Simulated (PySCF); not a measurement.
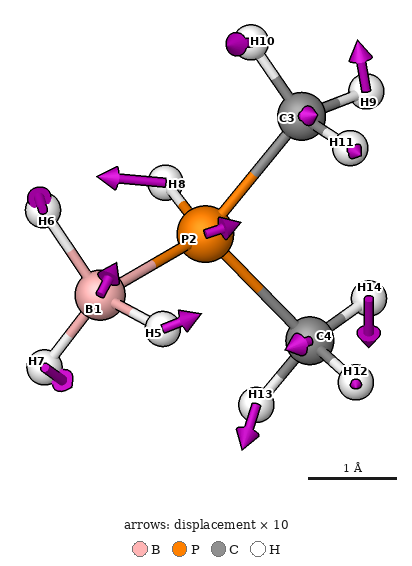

A relaxation of C2H10BP. The starting structure is drawn; purple arrows show the displacements, magnified 10 times. The two geometries are superimposed by the best rigid fit.

A ball-and-stick model, seen at a tilt.

The start comes from GFN2-xTB. Its atoms were then displaced at random by about 0.01 Å.

Computed with PBE0-D3(BJ)/def2-SVP geometry optimisation, gas phase (PySCF 2.14.0, density-fitted response routines). 

Atoms of which element are displaced furthest, and by how much?

Hydrogen: up to 0.083 Å, against 0.049 Å for boron.

Describe the change and its energy.

Over 4 geometry steps the energy falls by 4.68 kcal/mol. The largest move after the best rigid fit is that of H8, 0.083 Å. By element the largest moves are H 0.083 Å, B 0.049 Å, P 0.046 Å, C 0.040 Å. Among the contacts that change: B1–H7 1.169 → 1.222 Å, C4–H14 1.050 → 1.099 Å, B1–H5 1.180 → 1.227 Å, P2–C4 1.865 → 1.821 Å. Bond angles that change, for instance: B1–P2–H8 121.9° → 115.9°, C4–P2–H8 98.1° → 102.3°, H13–C4–H14 113.6° → 109.6°. The run took 18 s on 1 thread of Arm Neoverse V1, on a shared host.
